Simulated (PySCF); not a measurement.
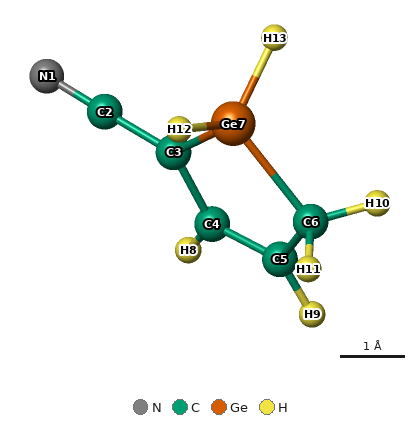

The structure as given in the input (ball-and-stick view, seen at an oblique angle; atoms are numbered from 1 in the order of the input). Sticks mark near contacts.

Run report: C$_{5}$H$_{6}$GeN, EPR calculation

System: C$_{5}$H$_{6}$GeN, multiplicity 2.
Method: UKS B3LYP, def2-TZVP-core on Ge, pcH-1 on C H N, non-relativistic, mean-field spin-orbit, GIAO (PySCF 2.14.0).

It belongs to a series of runs on one base structure; here: H removed from sp3 C.

Input:
```
{"job": {"kind": "epr", "basis": "pcH-1"}, "charge": 0, "multiplicity": 2}
N      3.538863     0.139523     0.997035
C      2.431235     0.043006     0.679347
C      1.110695    -0.033422     0.303732
C      0.477998    -1.235031    -0.066829
C     -0.834825    -1.190740    -0.423667
C     -1.554451     0.113625    -0.416379
Ge    -0.180823     1.425783     0.183886
H      1.029457    -2.164990    -0.065676
H     -1.369785    -2.082308    -0.715503
H     -2.422280     0.060151     0.245416
H     -1.948282     0.329543    -1.412641
H      0.181669     2.485618    -0.819152
H     -0.463860     2.109731     1.492704
```

The first line tells a small driver script what to run in PySCF; the rest is the geometry in Å.

Machine: 1 CPU thread, shared host.

Launch command:
```bash
OMP_NUM_THREADS=1 python <driver script> task.json out
```

Output:
```
UKS, coarse grid
  cycle   1  E = -2325.78782614  |g| = 1.35e+00
  cycle   2  E = -2325.60429608  |g| = 1.08e+00
  cycle   3  E = -2325.71658859  |g| = 7.04e-01
  cycle   4  E = -2325.87746297  |g| = 2.96e-01
  cycle   5  E = -2325.90928167  |g| = 3.53e-02
  cycle   6  E = -2325.90988562  |g| = 1.21e-02
  cycle   7  E = -2325.90996670  |g| = 4.75e-03
  cycle   8  E = -2325.90999071  |g| = 2.72e-03
  cycle   9  E = -2325.90999932  |g| = 1.63e-03
  cycle  10  E = -2325.91000195  |g| = 6.64e-04
UKS, final grid
  cycle   1  E = -2325.90998505  |g| = 7.15e-04
  cycle   2  E = -2325.90998433  |g| = 1.45e-03
  cycle   3  E = -2325.90998533  |g| = 2.79e-04
  cycle   4  E = -2325.90998536  |g| = 9.02e-05
  cycle   5  E = -2325.90998537  |g| = 6.89e-05
  cycle   6  E = -2325.90998538  |g| = 2.89e-05
E = -2325.90998538 Eh   <S^2> = 0.7769 (exact 0.7500)
g shifts (ppm)      1          2          3
  rmc          -163       -163       -163
  gc             -4         30         31
  oz_so        -241        337        719
  total        -408        204        587
hyperfine (MHz)  atom isotope    a_iso     a_fc   dipolar eigenvalues
    0   14N       6.44       6.45    -13.09    -10.07     23.16
    1   13C     -41.52     -41.54    -14.86     -0.89     15.75
    2   13C      55.21      55.31    -46.39    -45.13     91.52
    3   13C     -40.75     -40.77    -23.06      9.61     13.44
    4   13C      43.58      43.63    -41.83    -40.33     82.15
    5   13C     -16.54     -16.53     -1.15      0.28      0.87
    6  73Ge      11.13      11.31     -0.97     -0.51      1.48
    7    1H       9.52       9.52     -4.19     -1.07      5.25
    8    1H     -34.04     -34.04    -19.91     -0.80     20.71
    9    1H      48.87      48.87     -3.06     -1.83      4.88
   10    1H      50.01      50.01     -3.05     -1.84      4.89
   11    1H      30.51      30.52     -1.63     -1.13      2.76
   12    1H      31.00      31.01     -1.63     -1.13      2.75
```

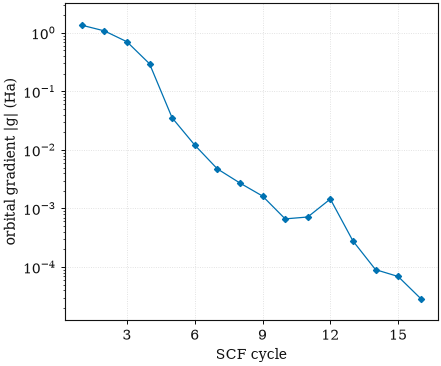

Convergence of the self-consistent field: orbital gradient |g| against the SCF cycle. All cycles printed in the log are drawn one after another.

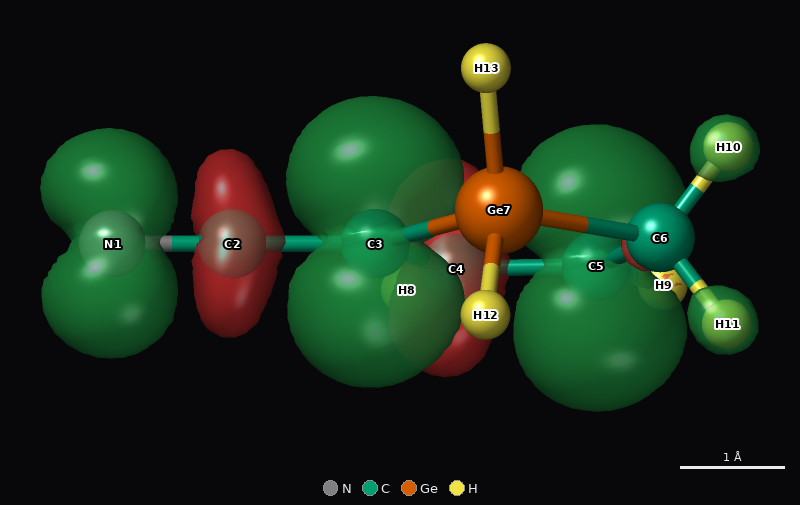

Isosurfaces of the spin density (α minus β) at +0.02 (green) and −0.02 e/Å³ (red), seen from the side. The unpaired spin (1 electron) lies mostly on C3 (about 0.4), C5 (about 0.3) and N1 (about 0.2), in electrons by Hirshfeld's partition.

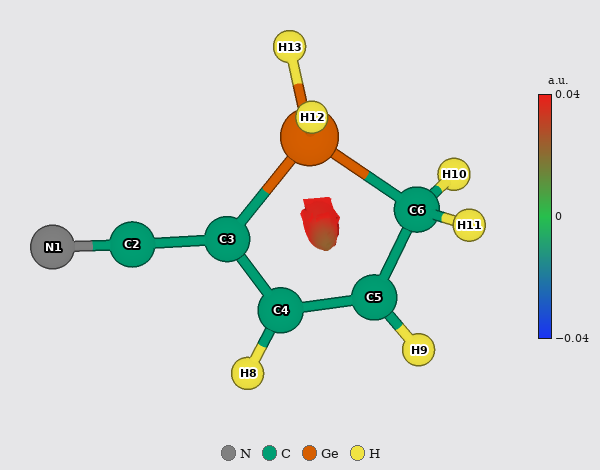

Non-covalent interaction (NCI) plot: the surface where the reduced density gradient is 0.5, for densities under 0.05 a.u., coloured by sign(λ₂)ρ; seen at a tilt.

Key numbers:

| quantity | value |
| --- | --- |
| outcome | converged |
| total energy | −2325.909985 hartree |
| ⟨S²⟩ | 0.777 |
| isotropic g | 2.0024 |
| wall time | 2.5 min |
| peak memory | 1.2 GiB |

Hardware: one thread of Arm Neoverse V1. The machine was shared with other jobs.
